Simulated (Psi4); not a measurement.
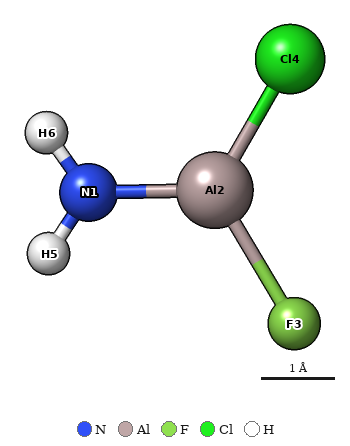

The structure (ball-and-stick view, seen on its broad side; atoms are numbered from 1 in the order of the input). Sticks mark near contacts.

# Run report: AlNH2ClF, single-point calculation (part 1 of 2)

System: AlNH2ClF.
Method: TPSSh/def2-SVP, UKS, dispersion D3(BJ) (Psi4 1.11).

## The program's output
```
Psi4 1.11 release

   => Loading Basis Set <=

    Name: DEF2-SVP
    Role: ORBITAL
    Keyword: BASIS

         ---------------------------------------------------------
                                   SCF
                              UHF Reference
                        1 Threads,   1525 MiB Core
         ---------------------------------------------------------

  ==> Geometry <==

    Molecular point group: c1
    Full point group: C1

    Geometry (in Angstrom), charge = 0, multiplicity = 1:

       Center              X                  Y                   Z               Mass
    ------------   -----------------  -----------------  -----------------  -----------------
         N           -0.159558523560     2.052592242251     0.093705225827    14.003074004430
         AL           0.105241476440     0.330892242251     0.211805225827    26.981538530000
         F            1.261317476440    -0.457417757749     1.822225225827    18.998403162730
         CL          -0.688358523560    -0.979407757749    -1.194094774173    34.968852682000
         H            0.199041476440     2.731492242251     0.744305225827     1.007825032230
         H           -0.692358523560     2.495992242251    -0.635394774173     1.007825032230

  Running in c1 symmetry.

  Rotational constants: A =      0.16826  B =      0.09562  C =      0.06097 [cm^-1]
  Rotational constants: A =   5044.23160  B =   2866.66941  C =   1827.87580 [MHz]
  Nuclear repulsion =  184.333559378816943

  Charge       = 0
  Multiplicity = 1
  Electrons    = 48
  Nalpha       = 24
  Nbeta        = 24

  ==> Algorithm <==

  SCF Algorithm Type is DF.
  DIIS enabled.
  MOM disabled.
  Fractional occupation disabled.
  Guess Type is SAD.
  Energy threshold   = 1.00e-06
  Density threshold  = 1.00e-06
  Integral threshold = 1.00e-12

  ==> Primary Basis <==

  Basis Set: DEF2-SVP
    Blend: DEF2-SVP
    Number of shells: 34
    Number of basis functions: 74
    Number of Cartesian functions: 78
    Spherical Harmonics?: true
    Max angular momentum: 2

   => Loading Basis Set <=

    Name: (DEF2-SVP AUX)
    Role: JKFIT
    Keyword: DF_BASIS_SCF

  ==> Integral Setup <==

  DFHelper Memory: AOs need 0.020 GiB; user supplied 1.118 GiB.
  SCF_SUBTYPE=INCORE selected. In-core MEM_DF algorithm will be used.
  Using in-core AOs.

  ==> MemDFJK: Density-Fitted J/K Matrices <==

    J tasked:                   Yes
    K tasked:                   Yes
    wK tasked:                   No
    Memory [MiB]:              1144
    Algorithm:                 Core
    Schwarz Cutoff:           1E-12
    Mask sparsity (%):       5.3689
    Fitting Condition:        1E-10

   => Auxiliary Basis Set <=

  Basis Set: (DEF2-SVP AUX)
    Blend: DEF2-UNIVERSAL-JKFIT
    Number of shells: 138
    Number of basis functions: 446
    Number of Cartesian functions: 536
    Spherical Harmonics?: true
    Max angular momentum: 4

  Minimum eigenvalue in the overlap matrix is 2.4322431486E-02.
  Reciprocal condition number of the overlap matrix is 5.2510307669E-03.
    Using symmetric orthogonalization.

  ==> Pre-Iterations <==

  SCF Guess: Superposition of Atomic Densities via on-the-fly atomic UHF (no occupation information).

   -------------------------
    Irrep   Nso     Nmo
   -------------------------
     A         74      74
   -------------------------
    Total      74      74
   -------------------------

  ==> Iterations <==

                           Total Energy        Delta E     RMS |[F,P]|

   @DF-UHF iter SAD:  -855.01308922474504   -8.55013e+02   0.00000e+00
  Mixing beta HOMO/LUMO orbitals (24,25)
   @DF-UHF iter   1:  -856.08984535850266   -1.07676e+00   8.11595e-03 ADIIS/DIIS
   @DF-UHF iter   2:  -855.78158183187134    3.08264e-01   9.45692e-03 ADIIS/DIIS
   @DF-UHF iter   3:  -856.07317750439245   -2.91596e-01   8.08783e-03 ADIIS/DIIS
   @DF-UHF iter   4:  -856.22927058331925   -1.56093e-01   1.16620e-03 ADIIS/DIIS
   @DF-UHF iter   5:  -856.24493029942960   -1.56597e-02   5.17461e-04 ADIIS/DIIS
   @DF-UHF iter   6:  -856.24857188567739   -3.64159e-03   3.08736e-04 ADIIS/DIIS
   @DF-UHF iter   7:  -856.24977506497680   -1.20318e-03   1.88198e-04 ADIIS/DIIS
   @DF-UHF iter   8:  -856.25026770363149   -4.92639e-04   7.15585e-05 DIIS
   @DF-UHF iter   9:  -856.25030564281269   -3.79392e-05   1.72041e-05 DIIS
   @DF-UHF iter  10:  -856.25030769389605   -2.05108e-06   4.83893e-06 DIIS
   @DF-UHF iter  11:  -856.25030789232244   -1.98426e-07   1.85844e-06 DIIS
   @DF-UHF iter  12:  -856.25030791632992   -2.40075e-08   3.81341e-07 DIIS
  Energy and wave function converged.

    Wavefunction stable under totally symmetric rotations.
    Lowest totally symmetric eigenvalue: 0.152991
    Lowest UHF->UHF stability eigenvalues:
       A 0.152991

    Stability analysis over.

  ==> Post-Iterations <==

   @Spin Contamination Metric:   1.053642507E-09
   @S^2 Expected:                0.000000000E+00
   @S^2 Observed:                1.053642507E-09
   @S   Expected:                0.000000000E+00
   @S   Observed:                0.000000000E+00

    Orbital Energies [Eh]
    ---------------------

    Alpha Occupied:

       1A   -104.802616     2A    -58.557281     3A    -26.177484
       4A    -15.567325     5A    -10.566367     6A     -8.040709
       7A     -8.038596     8A     -8.038477     9A     -4.979356
      10A     -3.300172    11A     -3.298382    12A     -3.295966
      13A     -1.396624    14A     -1.132926    15A     -1.096082
      16A     -0.678330    17A     -0.635383    18A     -0.554941
      19A     -0.531006    20A     -0.529626    21A     -0.525564
      22A     -0.491542    23A     -0.482957    24A     -0.441499

    Alpha Virtual:

      25A      0.061333    26A      0.091677    27A      0.164401
      28A      0.183603    29A      0.237132    30A      0.245589
      31A      0.265170    32A      0.423166    33A      0.474880
      34A      0.505383    35A      0.558414    36A      0.621364
      37A      0.643671    38A      0.650554    39A      0.794178
      40A      0.828992    41A      0.891535    42A      0.938218
      43A      1.020155    44A      1.028447    45A      1.035590
      46A      1.049643    47A      1.068368    48A      1.081251
      49A      1.120427    50A      1.184681    51A      1.224311
      52A      1.254606    53A      1.356805    54A      1.518189
      55A      1.589580    56A      1.592786    57A      1.613617
      58A      1.671819    59A      1.880348    60A      1.950287
      61A      2.014263    62A      2.171431    63A      2.461851
      64A      2.519358    65A      2.794326    66A      2.912102
      67A      3.100846    68A      3.460550    69A      3.575060
      70A      3.575379    71A      3.576641    72A      3.584651
      73A      3.662253    74A      3.674689

    Beta Occupied:

       1A   -104.802616     2A    -58.557281     3A    -26.177484
       4A    -15.567326     5A    -10.566367     6A     -8.040709
       7A     -8.038596     8A     -8.038477     9A     -4.979356
      10A     -3.300172    11A     -3.298382    12A     -3.295966
      13A     -1.396624    14A     -1.132926    15A     -1.096082
      16A     -0.678330    17A     -0.635384    18A     -0.554941
      19A     -0.531006    20A     -0.529626    21A     -0.525564
      22A     -0.491542    23A     -0.482957    24A     -0.441500

    Beta Virtual:

      25A      0.061333    26A      0.091677    27A      0.164401
      28A      0.183603    29A      0.237132    30A      0.245589
      31A      0.265170    32A      0.423166    33A      0.474880
      34A      0.505383    35A      0.558414    36A      0.621364
      37A      0.643671    38A      0.650554    39A      0.794178
      40A      0.828992    41A      0.891535    42A      0.938218
      43A      1.020154    44A      1.028447    45A      1.035589
      46A      1.049643    47A      1.068368    48A      1.081251
      49A      1.120427    50A      1.184681    51A      1.224311
      52A      1.254606    53A      1.356805    54A      1.518189
      55A      1.589581    56A      1.592787    57A      1.613617
      58A      1.671819    59A      1.880348    60A      1.950287
      61A      2.014263    62A      2.171431    63A      2.461851
      64A      2.519358    65A      2.794325    66A      2.912102
      67A      3.100846    68A      3.460550    69A      3.575060
      70A      3.575379    71A      3.576641    72A      3.584651
      73A      3.662253    74A      3.674689

    Final Occupation by Irrep:
              A
    DOCC [    24 ]
    SOCC [     0 ]
    NA   [    24 ]
    NB   [    24 ]

  @DF-UHF Final Energy:  -856.25030791632992

   => Energetics <=

    Nuclear Repulsion Energy =            184.3335593788169433
    One-Electron Energy =               -1554.8492909745011730
    Two-Electron Energy =                 514.2654236793542850
    Total Energy =                       -856.2503079163299162

  UHF NO Occupations:
  HONO-2 :   22  A 2.0000000
  HONO-1 :   23  A 2.0000000
  HONO-0 :   24  A 2.0000000
  LUNO+0 :   25  A 0.0000000
  LUNO+1 :   26  A 0.0000000
  LUNO+2 :   27  A 0.0000000
  LUNO+3 :   28  A 0.0000000

Computation Completed

Properties will be evaluated at   0.000000,   0.000000,   0.000000 [a0]

Properties computed using the SCF density matrix

 Multipole Moments:

 ------------------------------------------------------------------------------------
     Multipole            Electronic (a.u.)      Nuclear  (a.u.)        Total (a.u.)
 ------------------------------------------------------------------------------------

 L = 1.  Multiply by 2.5417464519 to convert [e a0] to [Debye]
 Dipole X            :          0.4327501           -1.1193323           -0.6865821
 Dipole Y            :         -4.5703020            5.9158587            1.3455567
 Dipole Z            :         -0.0932817           -0.7204943           -0.8137760
 Magnitude           :                                                    1.7158524

 ------------------------------------------------------------------------------------

	total time  =          2 seconds =       0.03 minutes

   => Loading Basis Set <=

    Name: DEF2-SVP
    Role: ORBITAL
    Keyword: BASIS

   => TPSSH-D3(BJ): Empirical Dispersion <=

        s6 =       1.000000
        s8 =       2.238200
        a1 =       0.452900
        a2 =       4.655000

         ---------------------------------------------------------
                                   SCF
                              UKS Reference
                        1 Threads,   1525 MiB Core
         ---------------------------------------------------------

  ==> Geometry <==

    Molecular point group: c1
    Full point group: C1

    Geometry (in Angstrom), charge = 0, multiplicity = 1:

       Center              X                  Y                   Z               Mass
    ------------   -----------------  -----------------  -----------------  -----------------
         N           -0.159558523560     2.052592242251     0.093705225827    14.003074004430
         AL           0.105241476440     0.330892242251     0.211805225827    26.981538530000
         F            1.261317476440    -0.457417757749     1.822225225827    18.998403162730
         CL          -0.688358523560    -0.979407757749    -1.194094774173    34.968852682000
         H            0.199041476440     2.731492242251     0.744305225827     1.007825032230
         H           -0.692358523560     2.495992242251    -0.635394774173     1.007825032230

  Running in c1 symmetry.
```

Timing: the Psi4 run behind this (6 atoms in its input) took 10 s on one thread of AMD EPYC 9R45 (Zen 5). Command: `psi4 -n 1 job.in job.out`. The host was shared with other jobs.
